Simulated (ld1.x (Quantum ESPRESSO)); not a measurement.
# A TM potential for Sm, from input to tests

Task: generate the file, and judge it by its errors in other configurations, its logarithmic derivatives, its ghosts and its cutoff.

The numbers are computed with ld1.x (Quantum ESPRESSO) 7.5 (PBEsol, scalar-relativistic, spin-unpolarised reference atom).

### 1 The design

The settings as typed:

| Property | Result |
| --- | --- |
| element | samarium (Sm, Z = 62) |
| type | norm-conserving Troullier–Martins (Kleinman–Bylander form) |
| frozen core | [Xe] |
| valence charge | 8 |
| reference configuration | 4f6 5d0 6s2 6p0 |
| partial waves | 6s (bound): rc 3.90 bohr; 6p (bound, empty): rc 3.35 bohr; 5d (bound, empty): rc 3.50 bohr; 4f (bound): rc 1.60 bohr |
| local potential | all-electron potential smoothed inside 2.85 bohr (lloc = -1) |
| core correction | Bessel-smoothed model core inside 1.60 bohr |

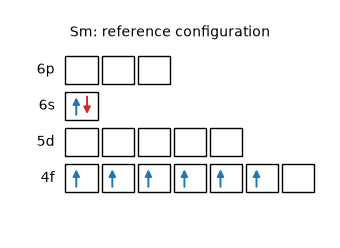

The outer shells as boxes. The arrows follow Hund's rule for the drawing; the calculation itself is spin-unpolarised.

An earlier all-electron run gives the scale for the radii.

All-electron outer shells of the reference configuration (PBEsol, scalar-relativistic, ld1.x):

| shell | level (eV) | outermost node (bohr) | outermost maximum (bohr) |
| --- | --- | --- | --- |
| 5s | -43.30 | 0.69 | 1.27 |
| 5p | -23.25 | 0.74 | 1.43 |
| 6s | -3.60 | 1.70 | 3.66 |
| 4f | -2.51 | – | 0.61 |
| 5d | -1.70 | 0.84 | 2.17 |
| 6p | -1.19 | 2.06 | 4.94 |

### 2 Generating the potential

The input, Sm.in:

```
 &input
   title='Sm', zed=62., rel=1, dft='PBESOL', iswitch=3,
   config='[Xe] 4f6 5d0 6s2 6p0',
   nld=4, rlderiv=4.25, eminld=-2.0, emaxld=5.0, deld=0.02
 /
 &inputp
   pseudotype=2, tm=.true., lloc=-1, rcloc=2.85,
   nlcc=.true., new_core_ps=.true., rcore=1.60,
   file_pseudopw='Sm.UPF', file_wfcaegen='ae.wfc', file_wfcncgen='nc.wfc', file_beta='beta', file_chi='chi'
 /
4
6S  1  0   2.00   0.00  3.90  3.90  0.0
6P  2  1   0.00   0.00  3.35  3.35  0.0
5D  3  2   0.00   0.00  3.50  3.50  0.0
4F  4  3   6.00   0.00  1.60  1.60  0.0
 &test
   configts(1)='4f6 5d0 6s2 6p0'
 /
```

On the command line:

```bash
$ ld1.x < Sm.in > Sm.out
```

What the program wrote to Sm.out (without the banner and most projector matrices):

```text
     Program LD1 v.7.5
     --------------------------- All-electron run ----------------------------

     Sm
     scalar relativistic calculation

     atomic number is 62.00
     dft =PBESOL   lsd =0 sic =0 latt =0  beta=0.20 tr2=1.0E-14
     Exchange-correlation= PBESOL
                           (   1   4  10   8   0   0   0)
     mesh =1259 r(mesh) =  99.27220 a.u. xmin = -7.00 dx = 0.01250
     1 Ry =  13.60569312 eV, c = 137.03599908

     n l     nl                  e(Ry)          e(Ha)          e(eV)
     1 0     1S 1( 2.00)     -3429.4609     -1714.7305    -46660.1929
     2 0     2S 1( 2.00)      -560.4290      -280.2145     -7625.0243
     2 1     2P 1( 6.00)      -499.9710      -249.9855     -6802.4517
     3 0     3S 1( 2.00)      -122.7710       -61.3855     -1670.3848
     3 1     3P 1( 6.00)      -103.8747       -51.9373     -1413.2867
     4 0     4S 1( 2.00)       -24.3776       -12.1888      -331.6737
     4 1     4P 1( 6.00)       -18.1675        -9.0837      -247.1809
     3 2     3D 1(10.00)       -78.2849       -39.1424     -1065.1201
     5 0     5S 1( 2.00)        -3.1824        -1.5912       -43.2991
     5 1     5P 1( 6.00)        -1.7085        -0.8543       -23.2454
     4 2     4D 1(10.00)        -9.4584        -4.7292      -128.6883
     4 3     4F 1( 6.00)        -0.1844        -0.0922        -2.5083
     5 2     5D 1( 0.00)        -0.1249        -0.0624        -1.6991
     6 0     6S 1( 2.00)        -0.2646        -0.1323        -3.6004
     6 1     6P 1( 0.00)        -0.0876        -0.0438        -1.1916

     final scf error:  2.8E-15 reached in  29 iterations

     Etot =  -20847.073605 Ry,  -10423.536802 Ha, -283638.885979 eV

     Ekin =   22284.230085 Ry,   11142.115042 Ha,  303192.396016 eV
     Encl =  -50759.764611 Ry,  -25379.882306 Ha, -690621.780299 eV
     Eh   =    8091.569994 Ry,    4045.784997 Ha,  110091.418222 eV
     Exc  =    -463.109072 Ry,    -231.554536 Ha,   -6300.919916 eV

     normalization and overlap integrals

     s(1S/1S) =  1.000000  <r> =   0.0227  <r2> =    0.0007  r(max) =   0.0144
     s(2S/2S) =  1.000000  <r> =   0.0970  <r2> =    0.0111  r(max) =   0.0819
     s(2P/2P) =  1.000000  <r> =   0.0855  <r2> =    0.0089  r(max) =   0.0662
     s(3S/3S) =  1.000000  <r> =   0.2550  <r2> =    0.0743  r(max) =   0.2341
     s(3P/3P) =  1.000000  <r> =   0.2534  <r2> =    0.0744  r(max) =   0.2283
     s(4S/4S) =  1.000000  <r> =   0.5793  <r2> =    0.3787  r(max) =   0.5408
     s(4P/4P) =  1.000000  <r> =   0.6134  <r2> =    0.4280  r(max) =   0.5615
     s(3D/3D) =  1.000000  <r> =   0.2310  <r2> =    0.0628  r(max) =   0.1869
     s(5S/5S) =  1.000000  <r> =   1.4093  <r2> =    2.2363  r(max) =   1.2654
     s(5P/5P) =  1.000000  <r> =   1.6611  <r2> =    3.1422  r(max) =   1.4339
     s(4D/4D) =  1.000000  <r> =   0.6709  <r2> =    0.5225  r(max) =   0.5903
     s(4F/4F) =  1.000000  <r> =   1.0190  <r2> =    1.4706  r(max) =   0.6129
     s(5D/5D) =  1.000000  <r> =   3.3263  <r2> =   13.9297  r(max) =   2.1660
     s(6S/6S) =  1.000000  <r> =   4.2999  <r2> =   20.9977  r(max) =   3.6615
     s(6P/6P) =  1.000000  <r> =   5.9959  <r2> =   41.4113  r(max) =   4.9425

     ------------------------ End of All-electron run ------------------------

     --------------------- Generating NC pseudopotential ---------------------

      Generating local potential from pseudized AE potential:
      Matching radius rcloc =   2.8500

      Local pseudo, rcloc= 2.852 Estimated cut-off energy=     3.06 Ry

      Computing core charge for nlcc:

       r > 1.60 : true rho core
      Core charge pseudized with two Bessel functions
      Integrated core pseudo-charge :  12.52

      Wfc   6S  rcut= 3.947  Using Troullier-Martins method

      Wfc   6P  rcut= 3.313  Using Troullier-Martins method

      Wfc   5D  rcut= 3.483  Using Troullier-Martins method

      Wfc   4F  rcut= 1.605  Using Troullier-Martins method

     ------------------- End of pseudopotential generation -------------------

     [... the all-electron block is printed once more ...]


     Computing logarithmic derivative in   4.22760
     Computing logarithmic derivative in   4.22760
     Computing the partial wave expansion
     R is outside the sphere for l=    0 j= 0.00
     R is outside the sphere for l=    1 j= 0.00
     R is outside the sphere for l=    2 j= 0.00
     R is outside the sphere for l=    3 j= 0.00

     ---------------------- Testing the pseudopotential ----------------------

     Sm
     scalar relativistic calculation

     atomic number is 62.00   valence charge is  8.00
     dft =PBESOL   lsd =0 sic =0 latt =0  beta=0.20 tr2=1.0E-14
     mesh =1259 r(mesh) =  99.27220 xmin = -7.00 dx = 0.01250

     n l     nl             e AE (Ry)        e PS (Ry)    De AE-PS (Ry)
     4 3     4F   1( 6.00)       -0.18435       -0.18435       -0.00000
     3 2     5D   1( 0.00)       -0.12488       -0.12488       -0.00000
     1 0     6S   1( 2.00)       -0.26463       -0.26463        0.00000
     2 1     6P   1( 0.00)       -0.08758       -0.08758       -0.00000

     eps = 4.3E-15  iter =  6

     Etot =  -20847.073605 Ry,  -10423.536802 Ha, -283638.885979 eV
     Etotps =   -54.068959 Ry,     -27.034480 Ha,    -735.645666 eV

     Ekin =     127.787394 Ry,      63.893697 Ha,    1738.636068 eV
     Encl =     -91.487616 Ry,     -45.743808 Ha,   -1244.752423 eV
     Ehrt =      38.422128 Ry,      19.211064 Ha,     522.759689 eV
     Ecxc =     -27.835324 Ry,     -13.917662 Ha,    -378.718882 eV
     (Ecc =     -15.125554 Ry,      -7.562777 Ha,    -205.793641 eV)
     Epseu=    -100.955542 Ry,     -50.477771 Ha,   -1373.570118 eV

     ---------------------- End of pseudopotential test ----------------------
```

Run time: 2.1 s. Hardware: 1 thread of Neoverse-V1, shared host. This counts the later configuration tests of the new file too.

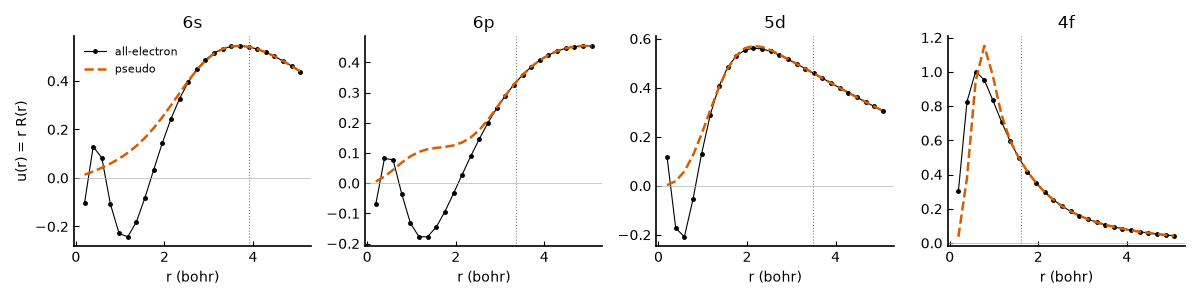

All-electron and pseudo partial waves (6s, 6p, 5d, 4f), with the matching radii dotted. The curves join 26 sampled radii, too few to resolve the innermost nodes.

### 3 Transferability test

The input, Sm.test.in:

```
 &input
   title='Sm', zed=62., rel=1, dft='PBESOL', iswitch=2,
   config='[Xe] 4f6 5d0 6s2 6p0'
 /
 &test
   file_pseudo='Sm.UPF', nconf=8,
   configts(1)='4f6 5d0 6s2 6p0',
   configts(2)='4f6 5d0 6s1 6p0',
   configts(3)='4f6 5d0 6s0 6p0',
   configts(4)='4f5 5d0 6s0 6p0',
   configts(5)='4f6 5d1 6s1 6p0',
   configts(6)='4f6 5d0 6s1.5 6p0',
   configts(7)='4f4 5d0 6s0 6p0',
   configts(8)='4f5 5d0 6s2 6p0'
 /
```

On the command line:

```bash
$ ld1.x < Sm.test.in > Sm.test.out
```

Sm.test.out, the pseudopotential blocks, each with the warnings that came before it:

```text
     ---------------------- Testing the pseudopotential ----------------------

     Sm
     scalar relativistic calculation

     atomic number is 62.00   valence charge is  8.00
     dft =PBESOL   lsd =0 sic =0 latt =0  beta=0.20 tr2=1.0E-14
     mesh =1259 r(mesh) =  99.27220 xmin = -7.00 dx = 0.01250

     n l     nl             e AE (Ry)        e PS (Ry)    De AE-PS (Ry)
     4 3     4F   1( 6.00)       -0.18435       -0.18435       -0.00000
     3 2     5D   1( 0.00)       -0.12488       -0.12488       -0.00000
     1 0     6S   1( 2.00)       -0.26463       -0.26463        0.00000
     2 1     6P   1( 0.00)       -0.08758       -0.08758       -0.00000

     eps = 1.6E-15  iter =  7

     Etot =  -20847.073605 Ry,  -10423.536802 Ha, -283638.885978 eV
     Etotps =   -54.068959 Ry,     -27.034480 Ha,    -735.645667 eV

     Ekin =     127.787394 Ry,      63.893697 Ha,    1738.636068 eV
     Encl =     -91.487616 Ry,     -45.743808 Ha,   -1244.752423 eV
     Ehrt =      38.422128 Ry,      19.211064 Ha,     522.759689 eV
     Ecxc =     -27.835324 Ry,     -13.917662 Ha,    -378.718882 eV
     (Ecc =     -15.125554 Ry,      -7.562777 Ha,    -205.793641 eV)
     Epseu=    -100.955542 Ry,     -50.477771 Ha,   -1373.570119 eV

     ---------------------- End of pseudopotential test ----------------------

     ---------------------- Testing the pseudopotential ----------------------

     Sm
     [...]
     n l     nl             e AE (Ry)        e PS (Ry)    De AE-PS (Ry)
     4 3     4F   1( 6.00)       -0.63325       -0.63442        0.00118
     3 2     5D   1( 0.00)       -0.53032       -0.53282        0.00250
     1 0     6S   1( 1.00)       -0.61850       -0.62034        0.00184
     2 1     6P   1( 0.00)       -0.38770       -0.39917        0.01147  !

     eps = 5.8E-15  iter =  9

     Etot =  -20846.635297 Ry,  -10423.317649 Ha, -283632.922500 eV
     Etotps =   -53.629812 Ry,     -26.814906 Ha,    -729.670759 eV
     dEtot_ae =       0.438308 Ry
     dEtot_ps =       0.439148 Ry,   Delta E=      -0.000840 Ry

     [...]
     ---------------------- End of pseudopotential test ----------------------

     Warning: n=1, l=0 expected 0 nodes, found 1
     Warning: n=2, l=1 expected 0 nodes, found 1
     ---------------------- Testing the pseudopotential ----------------------

     Sm
     [...]
     n l     nl             e AE (Ry)        e PS (Ry)    De AE-PS (Ry)
     4 3     4F   1( 6.00)       -1.15663       -1.16419        0.00756  !
     3 2     5D   1( 0.00)       -0.99661       -1.00751        0.01090  !
     1 0     6S   1( 0.00)       -1.00026       -1.00026        0.00000
     2 1     6P   1( 0.00)       -0.70976       -0.87868        0.16892  !

     eps = 1.3E-17  iter =  7

     Etot =  -20845.827766 Ry,  -10422.913883 Ha, -283621.935472 eV
     Etotps =   -52.817288 Ry,     -26.408644 Ha,    -718.615814 eV
     dEtot_ae =       1.245839 Ry
     dEtot_ps =       1.251671 Ry,   Delta E=      -0.005832 Ry

     [...]
     ---------------------- End of pseudopotential test ----------------------

     Warning: n=3, l=2 expected 0 nodes, found 1
     Warning: n=4, l=3 expected 0 nodes, found 1
     ---------------------- Testing the pseudopotential ----------------------

     Sm
     [...]
     n l     nl             e AE (Ry)        e PS (Ry)    De AE-PS (Ry)
     4 3     4F   1( 5.00)       -2.38652       -2.62142        0.23490  !
     3 2     5D   1( 0.00)       -1.79381       -1.87911        0.08530  !
     1 0     6S   1( 0.00)       -1.59950       -1.59950        0.00000
     2 1     6P   1( 0.00)       -1.22444       -1.22444        0.00000

     eps = 4.6E-17  iter =  7

     Etot =  -20844.072443 Ry,  -10422.036221 Ha, -283598.053092 eV
     Etotps =   -50.950835 Ry,     -25.475418 Ha,    -693.221430 eV
     dEtot_ae =       3.001162 Ry
     dEtot_ps =       3.118124 Ry,   Delta E=      -0.116962 Ry

     [...]
     ---------------------- End of pseudopotential test ----------------------

     ---------------------- Testing the pseudopotential ----------------------

     Sm
     [...]
     n l     nl             e AE (Ry)        e PS (Ry)    De AE-PS (Ry)
     4 3     4F   1( 6.00)       -0.10958       -0.09624       -0.01335  !
     3 2     5D   1( 1.00)       -0.08346       -0.08265       -0.00081
     1 0     6S   1( 1.00)       -0.23776       -0.23886        0.00111
     2 1     6P   1( 0.00)       -0.07632       -0.07789        0.00157

     eps = 9.3E-15  iter = 11

     Etot =  -20846.925739 Ry,  -10423.462870 Ha, -283636.874165 eV
     Etotps =   -53.919808 Ry,     -26.959904 Ha,    -733.616357 eV
     dEtot_ae =       0.147866 Ry
     dEtot_ps =       0.149151 Ry,   Delta E=      -0.001286 Ry

     [...]
     ---------------------- End of pseudopotential test ----------------------

     ---------------------- Testing the pseudopotential ----------------------

     Sm
     [...]
     n l     nl             e AE (Ry)        e PS (Ry)    De AE-PS (Ry)
     4 3     4F   1( 6.00)       -0.39836       -0.39855        0.00019
     3 2     5D   1( 0.00)       -0.31873       -0.31948        0.00075
     1 0     6S   1( 1.50)       -0.43695       -0.43749        0.00054
     2 1     6P   1( 0.00)       -0.23249       -0.23359        0.00110

     eps = 2.3E-15  iter =  9

     Etot =  -20846.898767 Ry,  -10423.449384 Ha, -283636.507194 eV
     Etotps =   -53.893939 Ry,     -26.946969 Ha,    -733.264393 eV
     dEtot_ae =       0.174837 Ry
     dEtot_ps =       0.175020 Ry,   Delta E=      -0.000183 Ry

     [...]
     ---------------------- End of pseudopotential test ----------------------

     ---------------------- Testing the pseudopotential ----------------------

     Sm
     [...]
     n l     nl             e AE (Ry)        e PS (Ry)    De AE-PS (Ry)
     4 3     4F   1( 4.00)       -3.81597       -4.31316        0.49719  !
     3 2     5D   1( 0.00)       -2.70422       -2.89011        0.18589  !
     1 0     6S   1( 0.00)       -2.27621       -2.27621        0.00000
     2 1     6P   1( 0.00)       -1.82327       -1.82327        0.00000

     eps = 4.7E-18  iter =  7

     Etot =  -20840.982741 Ry,  -10420.491370 Ha, -283556.015553 eV
     Etotps =   -47.497720 Ry,     -23.748860 Ha,    -646.239400 eV
     dEtot_ae =       6.090864 Ry
     dEtot_ps =       6.571239 Ry,   Delta E=      -0.480375 Ry

     [...]
     ---------------------- End of pseudopotential test ----------------------

     BEWARE! Errors in PS-KS equations
     ---------------------- Testing the pseudopotential ----------------------

     Sm
     [...]
     n l     nl             e AE (Ry)        e PS (Ry)    De AE-PS (Ry)
     4 3     4F   1( 5.00)       -1.21578       -1.67327        0.45749  !
     3 2     5D   1( 0.00)       -0.73775       -0.73775        0.00000
     1 0     6S   1( 2.00)       -0.73409       -0.73409        0.00000
     2 1     6P   1( 0.00)       -0.46342       -0.46342        0.00000

     eps = 1.6E-24  iter =  6

     Etot =  -20846.396084 Ry,  -10423.198042 Ha, -283629.667842 eV
     Etotps =   -24.960062 Ry,     -12.480031 Ha,    -339.598948 eV
     dEtot_ae =       0.677521 Ry
     dEtot_ps =      29.108897 Ry,   Delta E=     -28.431376 Ry

     [...]
     ---------------------- End of pseudopotential test ----------------------
```

1 test gave no usable energy difference (4f5 5d0 6s2 6p0).

Energies count from the reference configuration 4f6 5d0 6s2 6p0; the error is all-electron less pseudo. A star marks tests that logged a warning.

| valence configuration | charge | ΔE all-electron (eV) | error AE − PS (meV) |
| --- | --- | --- | --- |
| 4f6 5d0 6s1 6p0 | +1 | 5.963 | -11 |
| 4f6 5d0 6s0 6p0 * | +2 | 16.951 | -79 |
| 4f5 5d0 6s0 6p0 * | +3 | 40.833 | -1591 |
| 4f6 5d1 6s1 6p0 | 0 | 2.012 | -17 |
| 4f6 5d0 6s1.5 6p0 | +0.5 | 2.379 | -2.5 |
| 4f4 5d0 6s0 6p0 | +4 | 82.870 | -6536 |

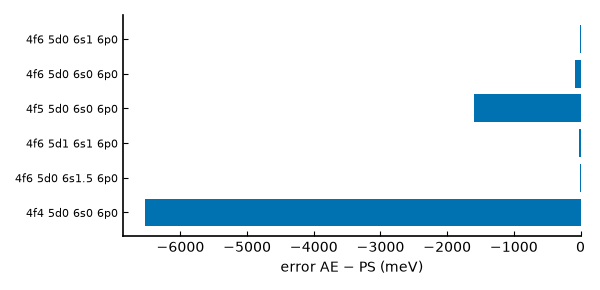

Error of the potential in each test configuration.

### 4 Does it scatter like the atom?

Taken from the files of the generation run. The phase is arctan(r·u′/u) with u = r·R, unwrapped, with energies in Ry. A pole is an energy at which the radial function vanishes at the test radius. The pseudo phase is shifted by a multiple of π to meet the all-electron one at the reference energy. Levels narrower than the energy grid can be missing from the poles. The last column is the largest difference on the grid between −1 and +1 Ry.

| channel | radius (bohr) | reference (Ry) | poles AE | poles PS | window around the reference with phases within 0.05 rad (Ry) | largest difference near zero (rad) |
| --- | --- | --- | --- | --- | --- | --- |
| s | 4.23 | -0.26 | 0.43, 3.79 | -1.13, 0.42, 2.96 | -1.1 to 1.3 | 0.010 |
| p | 4.23 | -0.09 | -1.70, 1.09, 4.66 | 0.13, 1.44, 4.72 | -1.6 to 0.0 | 3.066 |
| d | 4.23 | -0.12 | 0.09, 2.38 | 0.09, 2.43 | below 0.9 | 0.032 |
| f | 4.23 | -0.18 | -0.17, 1.69, 4.40 | -0.17, 1.81 | below 0.6 | 0.111 |

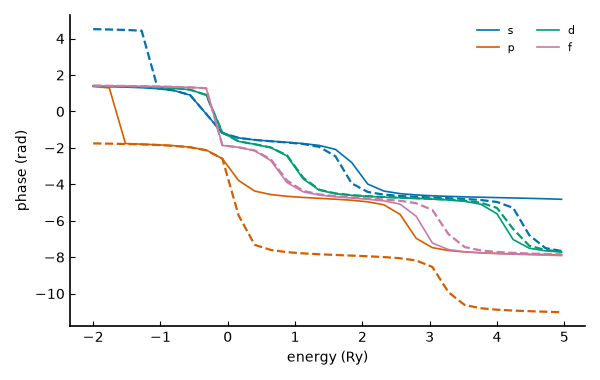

Phases by channel: all-electron solid, pseudo dashed.

### 5 Cutoff and ghost test in a Bessel basis

This step uses the generator's waves and projectors in a separate script. Basis: spherical Bessel functions vanishing at 20 bohr, q² up to the cutoff; potential fixed at the reference.

All-electron valence levels (Ry): 6s -0.2646, 6p -0.0876, 5d -0.1249, 4f -0.1844. The lowest levels of each channel (Ry) by cutoff; the last column sums, over occupied levels, occupation times the distance from the level at 400 Ry. A positive value at high cutoff is not a bound level.

```csv
cutoff (Ry),s #1,s #2,p #1,d #1,f #1,Σ f·Δε (mRy)
8,-1.0624,-0.2645,-0.0861,-0.1064,0.0932,1665.6
18,-1.1386,-0.2646,-0.0874,-0.1249,0.0932,1665.4
30,-1.1390,-0.2646,-0.0875,-0.1249,0.0932,1665.4
50,-1.1390,-0.2646,-0.0875,-0.1249,0.0932,1665.3
80,-1.1390,-0.2646,-0.0875,-0.1249,0.0931,1664.5
120,-1.1390,-0.2646,-0.0875,-0.1249,-0.1585,154.9
160,-1.1390,-0.2646,-0.0875,-0.1249,-0.1839,3.0
180,-1.1390,-0.2646,-0.0875,-0.1249,-0.1840,2.2
230,-1.1390,-0.2646,-0.0875,-0.1249,-0.1842,0.7
300,-1.1390,-0.2646,-0.0875,-0.1249,-0.1844,0.0
400,-1.1390,-0.2646,-0.0875,-0.1249,-0.1844,0.0
```

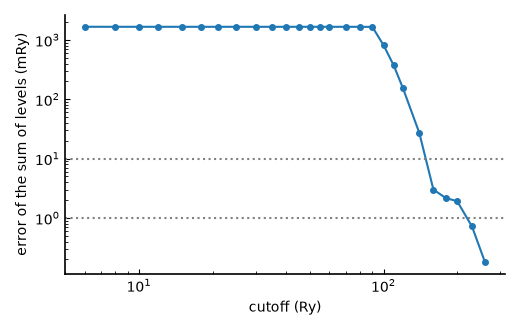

Occupation-weighted error of the valence levels against the cutoff; the dotted lines mark 10 and 1 mRy.

The sum stays within 10 mRy from 160 Ry and within 1 mRy from 230 Ry. The sum leaves out empty levels, which can need more. Ghost test: ghost state, bound below the all-electron valence or empty levels of the same l: s at -15.5 eV.

### 6 Results

| quantity | value |
| --- | --- |
| cutoffs for 10 and 1 mRy, occupied levels | 160 Ry and 230 Ry |
| bound ghosts | s at -15.50 eV |
| largest test error (AE − PS) | -6536 meV, for 4f4 5d0 6s0 6p0 (1 test unsolved) |
| largest phase difference near zero energy, channels read | 3.066 rad |

In words: It has a bound ghost (s), a state that the atom doesn't have, and that rules the file out. The worst unpolarised test, 4f4 5d0 6s0 6p0, is off by 6536 meV on 82.9 eV; by total energies transferability rates as poor. That test lies far up in energy; among those under 40 eV, nearer to bonding, the largest error is 79 meV. Of the tests 1 gave no usable energy difference, which is a warning in itself. It counts as very hard, with 160 Ry needed at the looser tolerance. The slowest occupied level is 4f: taken alone it needs 160 Ry to come within 1 mRy, against 8 Ry for 6s. Of the channels read, p scatters worst near zero energy, by up to 3.07 rad. A step near π is an extra or missing state, not a misfit of shape. The pseudo curves have poles with no partner nearby in the atom's: s at -1.13 Ry, p at 0.13 Ry. At positive energy that is a spurious or a displaced resonance.
